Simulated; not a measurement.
# UCCSD/cc-pVDZ run of C2F5 (pentafluoroethyl)

Aim: the vertical doublet–quartet gap of C2F5 (pentafluoroethyl) at UCCSD/cc-pVDZ, from 2 runs. 

The results are computed with an electronic-structure code.

### Step 1. The structure to begin with

The species is C2F5 (7 atoms), meant as a doublet with charge 0. SMILES: `F[C](F)C(F)(F)F`. The coordinates come from a PBE0-D4/def2-TZVP relaxation.

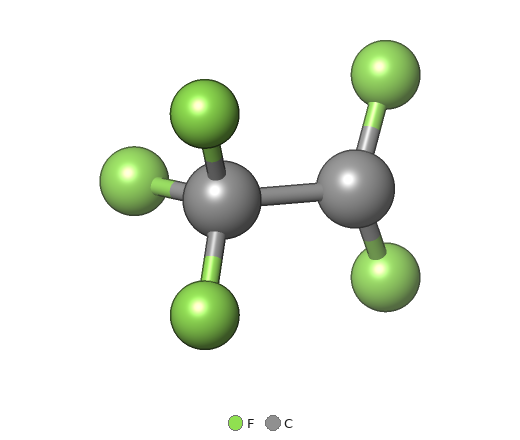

The structure, seen from a chosen angle (fluorine green, carbon grey).

### Step 2. A single-point energy at UCCSD/cc-pVDZ

The input, in.yaml:

```yaml
crystal:
  periodic: [false, false, false]
  atoms:
    - {symbol: F, position_ang: [1.561030, -0.846020, 0.512950]}
    - {symbol: C, position_ang: [0.322010, -0.468420, 0.723150]}
    - {symbol: F, position_ang: [-0.464130, -1.481230, 1.002660]}
    - {symbol: C, position_ang: [-0.228340, 0.480800, -0.320510]}
    - {symbol: F, position_ang: [0.577960, 1.527090, -0.444820]}
    - {symbol: F, position_ang: [-1.434800, 0.896110, 0.043240]}
    - {symbol: F, position_ang: [-0.333720, -0.108340, -1.516660]}
basis:
  gaussian: {orbitals: cc-pVDZ}
magnetization: {spin_polarized: true, initial_magnetization: 1}
correlation: {method: ccsd, frozen_orbitals: {C: 1, F: 1}}
accuracy: high
scf: {omitted_lower_state_checks: [cluster_reference, increment]}
```

Run with:

```console
$ dft run in.yaml --threads 1 --pin off --max-ram 3480MiB --events-out events.jsonl --progress --plain --runs-dir runs
```

Output, shortened:

```text
Warning: RAYON_NUM_THREADS=1 ignored (pool sized by the plan → 1); use --threads N
Functional definition: HF
  name "HF"
[...]
2170 factors; integrals over basis functions are off by at most 2.4e-9 eV
[...]
mean field -15589.56448830 eV, -572.9059279589 hartree, gradient 4.7e-8 eV, S^2 0.756253; 0 other end points of the search recorded, 0 dependent functions left out
7 core orbitals not correlated: weight in the atoms' cores, before any rotation towards them, 1.000 or more for the frozen orbitals, at most 0.000 for the correlated occupied ones
reference -15589.56448830 eV, -572.9059279589 hartree; 22, 21 occupied and 69, 70 virtual orbitals, 2170 factors
second order -31.44737896 eV of doubles, -0.00000000 eV of singles
cycle   1  -31.18115570 eV  change    2.7e-1 eV  update   1.2e-1
[...]
cycle  21  -31.97692867 eV  change   -3.5e-9 eV  update   3.3e-9
Total energy: -15621.54141697 eV, -574.0810584126 hartree
Checks for a lower state left out: cluster_reference, increment
```

Wall time 94 s (1 thread of Intel Xeon Platinum 8488C (Sapphire Rapids), shared host); peak memory 1.9 GiB.

### Step 3. The quartet

The input, job.yaml:

```yaml
crystal:
  periodic: [false, false, false]
  atoms:
    - {symbol: F, position_ang: [1.561030, -0.846020, 0.512950]}
    - {symbol: C, position_ang: [0.322010, -0.468420, 0.723150]}
    - {symbol: F, position_ang: [-0.464130, -1.481230, 1.002660]}
    - {symbol: C, position_ang: [-0.228340, 0.480800, -0.320510]}
    - {symbol: F, position_ang: [0.577960, 1.527090, -0.444820]}
    - {symbol: F, position_ang: [-1.434800, 0.896110, 0.043240]}
    - {symbol: F, position_ang: [-0.333720, -0.108340, -1.516660]}
basis:
  gaussian: {orbitals: cc-pVDZ}
magnetization: {spin_polarized: true, initial_magnetization: 3}
correlation: {method: ccsd, frozen_orbitals: {C: 1, F: 1}}
accuracy: high
scf: {omitted_lower_state_checks: [cluster_reference, increment]}
```

Run with:

```console
$ dft run job.yaml --threads 1 --pin off --max-ram 3480MiB --events-out events.jsonl --progress --plain --runs-dir runs
```

Output:

```text
Warning: RAYON_NUM_THREADS=1 ignored (pool sized by the plan → 1); use --threads N
[... 13 lines left out ...]
7 core orbitals not correlated: weight in the atoms' cores, before any rotation towards them, 1.000 or more for the frozen orbitals, at most 0.000 for the correlated occupied ones
[... 39 lines left out ...]
Total energy: -15609.20253216 eV, -573.6276127595 hartree
Checks for a lower state left out: cluster_reference, increment
```

Run time: 2.7 min. Hardware: 1 thread of Intel Xeon Platinum 8488C (Sapphire Rapids), shared host; peak memory 1.9 GiB.

### Step 4. What came out

At UCCSD/cc-pVDZ, 7 core orbitals frozen:

| quantity | value |
| --- | --- |
| doublet: total energy | -574.08106 Eh |
| doublet: correlation energy (7 core orbitals frozen) | -1175.1 mEh |
| doublet: ⟨S²⟩ of the reference determinant | 0.756 |
| doublet: T1 diagnostic | 0.014 |
| quartet: total energy | -573.62761 Eh |
| quartet: correlation energy (7 core orbitals frozen) | -1202.4 mEh |
| quartet: ⟨S²⟩ of the reference determinant | 3.772 |
| quartet: T1 diagnostic | 0.022 |
| vertical energy of the quartet above the doublet | 12.339 eV |

What this shows: At this shape the quartet lies 12.34 eV (1191 kJ/mol) above the doublet.
